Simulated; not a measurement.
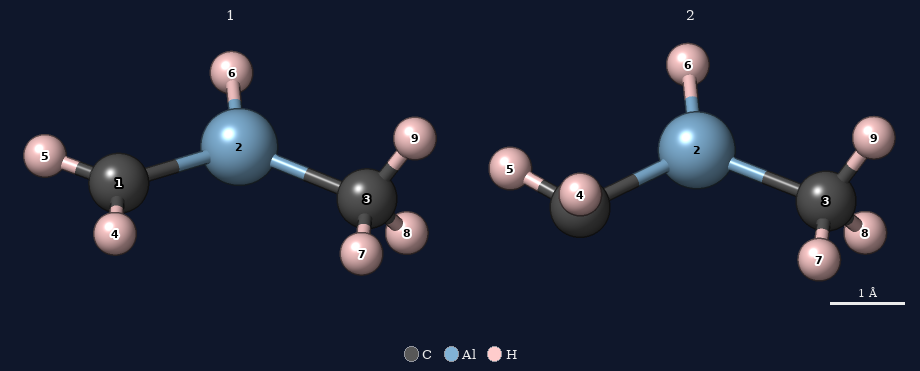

Two geometries of C2H6Al (multiplicity 2) (coarse preliminary run), drawn at one scale. One is the start of a relaxation, the other its converged end. The picture is a ball-and-stick view, seen from a free direction.

Computed with UKS PBE-D4/def2-SVP. Settings: force threshold 0.03 eV/Å; at most 200 steps.

**Which one is relaxed?**

Structure 1 is the relaxed one. The start comes from a force field. The largest move after the best rigid fit is that of H4, 0.55 Å. Largest moves by element: H 0.55 Å, C 0.34 Å, Al 0.07 Å. Near-neighbour distances that change, for instance: C3–H8 1.179 → 1.112 Å, C1–H5 1.160 → 1.108 Å, C1–H4 1.061 → 1.109 Å, C3–H9 1.148 → 1.113 Å. Among the angles between lasting bonds that change: Al2–C1–H4 110.0° → 124.4°, H4–C1–H5 105.4° → 111.3°, H7–C3–H9 112.8° → 107.5°. After 7 accepted moves (9 points after the start) the energy has fallen by 0.644 eV. The largest force component goes from 3 to 0.02 eV/Å. The line search rejected the trial steps at points 4, 6 of the run, counted from 0. The forces were under the threshold at step 5 (counted from 0), but the run went on from there. The run took roughly 30 core-seconds on a shared host.
